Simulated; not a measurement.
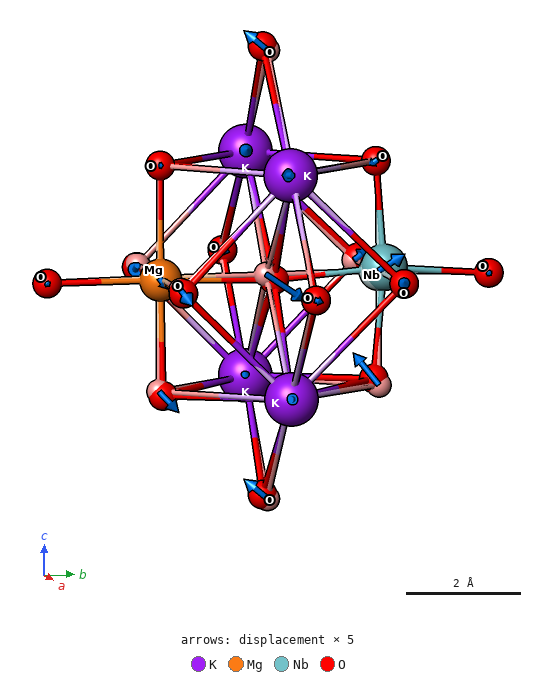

This is a relaxation of a defect cell of composition K$_{8}$Mg$_{2}$Nb$_{6}$O$_{24}$. The starting structure is drawn faded, the final one solid; blue arrows show the displacements, 5 times their true length.

A ball-and-stick model of the atoms within 4.2 Å of the atom that moves most (axes of the cell of the calculation (origin shifted)), seen slightly off an axis.

These are results of DFT, PBEsol, PAW, plane waves, not measurements.

The input:
```yaml
crystal:
  lattice:
    - [7.972960, 0.000000, 0.000000]
    - [0.000000, 7.972960, 0.000000]
    - [0.000000, 0.000000, 7.972960]
  atoms:
    - { symbol: K, position: [0.000089, 0.999337, 0.005309] }
    - { symbol: K, position: [0.000228, 0.999961, 0.499642] }
    - { symbol: K, position: [0.002087, 0.500526, 0.997671] }
    - { symbol: K, position: [0.999157, 0.500406, 0.497956] }
    - { symbol: K, position: [0.497043, 0.001014, 0.995938] }
    - { symbol: K, position: [0.498806, 0.999660, 0.503103] }
    - { symbol: K, position: [0.498639, 0.497690, 0.001255] }
    - { symbol: K, position: [0.499702, 0.503145, 0.500988] }
    - { symbol: Mg, position: [0.249227, 0.252370, 0.251088], spin: 0.143 }
    - { symbol: Mg, position: [0.249059, 0.754070, 0.750378], spin: 0.143 }
    - { symbol: Nb, position: [0.257082, 0.246544, 0.746978] }
    - { symbol: Nb, position: [0.245327, 0.750861, 0.254049] }
    - { symbol: Nb, position: [0.747701, 0.247898, 0.252203] }
    - { symbol: Nb, position: [0.750432, 0.249356, 0.748126] }
    - { symbol: Nb, position: [0.752270, 0.748687, 0.246420] }
    - { symbol: Nb, position: [0.748334, 0.754241, 0.752309] }
    - { symbol: O, position: [0.246343, 0.253147, 0.996954], spin: 0.143 }
    - { symbol: O, position: [0.249192, 0.253257, 0.501148], spin: 0.143 }
    - { symbol: O, position: [0.251302, 0.750719, 0.999807], spin: 0.143 }
    - { symbol: O, position: [0.250299, 0.747970, 0.502717], spin: 0.143 }
    - { symbol: O, position: [0.751098, 0.248777, 0.998559] }
    - { symbol: O, position: [0.749965, 0.249342, 0.503758] }
    - { symbol: O, position: [0.744905, 0.750039, 0.999371] }
    - { symbol: O, position: [0.751193, 0.745418, 0.500171] }
    - { symbol: O, position: [0.003745, 0.256418, 0.251312], spin: 0.143 }
    - { symbol: O, position: [0.003667, 0.247269, 0.745422] }
    - { symbol: O, position: [0.998592, 0.747569, 0.250430] }
    - { symbol: O, position: [0.000355, 0.751206, 0.750813], spin: 0.143 }
    - { symbol: O, position: [0.499175, 0.249445, 0.250841], spin: 0.143 }
    - { symbol: O, position: [0.496984, 0.246417, 0.750433] }
    - { symbol: O, position: [0.498547, 0.755208, 0.252022] }
    - { symbol: O, position: [0.498228, 0.753100, 0.743677], spin: 0.143 }
    - { symbol: O, position: [0.247440, 0.998295, 0.245597], spin: 0.143 }
    - { symbol: O, position: [0.245296, 0.005643, 0.753674], spin: 0.143 }
    - { symbol: O, position: [0.249663, 0.495190, 0.252856], spin: 0.143 }
    - { symbol: O, position: [0.250175, 0.498341, 0.752567], spin: 0.143 }
    - { symbol: O, position: [0.750983, 0.001978, 0.250213] }
    - { symbol: O, position: [0.751538, 0.001004, 0.749287] }
    - { symbol: O, position: [0.750254, 0.497761, 0.252225] }
    - { symbol: O, position: [0.754685, 0.500540, 0.755897] }
  symmetry: { detect: false }
kpoints:
  mp_grid: { grid: [1, 1, 1], shift: [0.25, 0.25, 0.25] }
hamiltonian:
  xc: pbesol
magnetization:
  spin_polarized: true
scf:
  occupations: { method: fermi_dirac, width: 0.01 }
relax:
  f_tol: 0.03
  max_steps: 80
  escape_saddle: false
  adjacent_minimum: "off"
output:
  forces: true
  eigenvalues: true
  populations: true
```

Launched with:
```bash
dft run in.yaml --threads 7 --pin off --max-ram 13300MiB --runs-dir r --events-out ev --progress --plain
```

> Describe the change and its energy.

O35 moves most: 0.19 Å roughly along [−1 3 −2]. Largest moves by element: O 0.19 Å, Nb 0.15 Å, Mg 0.08 Å, K 0.07 Å. The lattice vectors keep their values. Near-neighbour distances that change, for instance: K3–O35 2.835 → 2.714 Å, Mg9–O35 1.936 → 2.057 Å, K3–O19 2.816 → 2.714 Å, K3–Nb12 3.453 → 3.552 Å. Bond angles that change, for instance: O19–Nb12–O35 89.7° → 79.7°, K3–O35–Nb12 88.7° → 97.0°, O19–Nb12–O20 177.4° → 170.3°. After 7 geometry steps the energy has fallen by 1.006 eV per cell of the calculation. Largest force component: 2 eV/Å at the start, 0.011 eV/Å at the end. Cost: 89 s on 7 threads of Arm Neoverse-V2, peak memory 1.5 GiB.

Limits of the set-up: the periodic images lie only 8.0 Å apart, so the values are limited by the cell's size.
